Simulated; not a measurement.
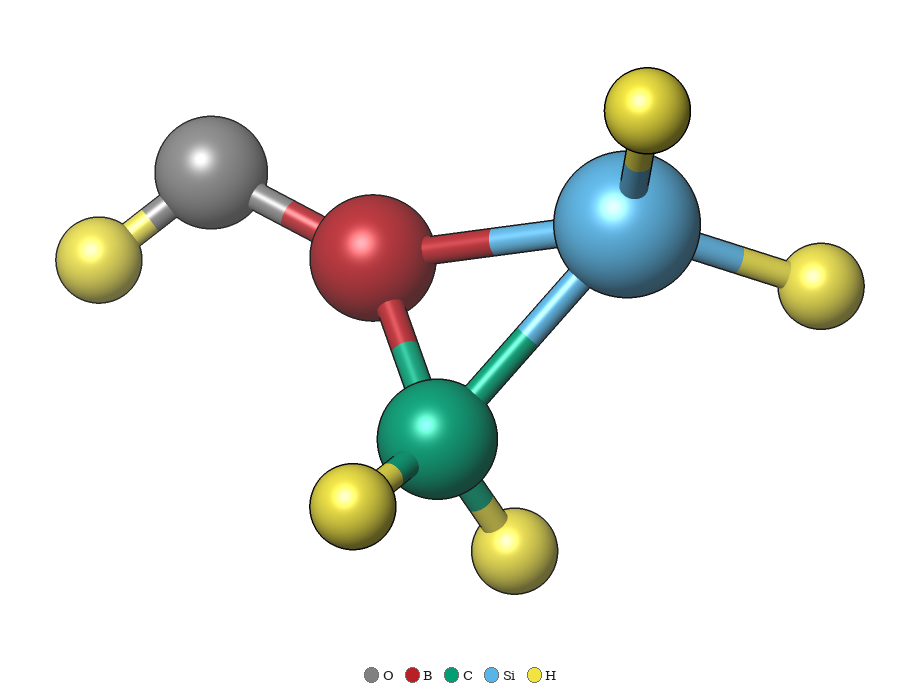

Simulated data, not a measurement (program: the program).

A ball-and-stick model of a molecule.

Description:

The molecule is CH₅BOSi. This geometry has C1 symmetry. Coordination, clear cases only: 1 O bent.

The run behind this (9 atoms in its input) took 65 s on 2 threads of AMD EPYC 7571. The host was shared with other jobs. The program was a development build.
